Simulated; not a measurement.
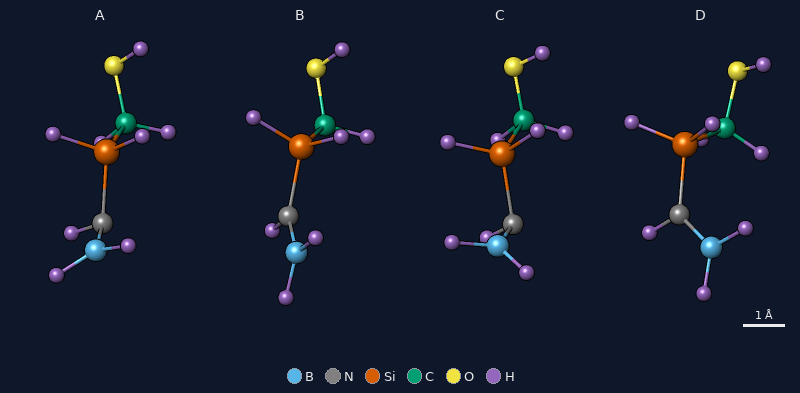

4 geometries from one relaxation of CH$_{8}$BNOSi, in shuffled order. Style: ball-and-stick. Shown from a free direction.

The run prepares the start of a later molecular dynamics calculation, from a guessed geometry.

These are results of RKS CAM-B3LYP-D4/STO-3G, not measurements. (no spin polarisation; force threshold 0.02 eV/Å; at most 40 steps)

Q: Order the frames from highest to lowest energy.

A: C, A, B, D. They are steps 0, 5, 12, 33, at +59.9 kcal/mol, +15.6 kcal/mol, +1.00 kcal/mol relative to the last. An H atom moves most after the best rigid fit: 1.93 Å. By element the largest moves are H 1.93 Å, N 0.93 Å, O 0.61 Å, Si 0.49 Å, B 0.41 Å, C 0.22 Å. Some distances before and after: C–O 1.362 → 1.470 Å, B–N 1.474 → 1.381 Å, H–Si 1.513 → 1.439 Å, H–O 0.957 → 1.024 Å. Among the angles between lasting bonds that change: B–N–Si 106.8° → 126.8°, Si–N–H 105.2° → 115.6°, B–N–H 109.0° → 117.6°. The energy falls by 59.9 kcal/mol in 31 accepted moves (33 points after the start). Largest force component: 5.5 eV/Å at the start, 0.005 eV/Å at the end. The line search rejected the trial steps at points 19, 32 of the run, counted from 0.

Limits of the set-up: STO-3G is a minimal basis, so the numbers are rough.

Timing: the CAM-B3LYP-D4/STO-3G relaxation behind this (13 atoms in its input) took 1.8 min of wall time on one thread of Arm Neoverse V2, with a peak memory of 0.17 GiB. Command: `dft run input.yaml --threads 1 --pin off --max-ram 2048MiB --backend cpu --events-out ev --progress --plain --runs-dir out`. The host was shared, so the time is rough. The program was a development build.
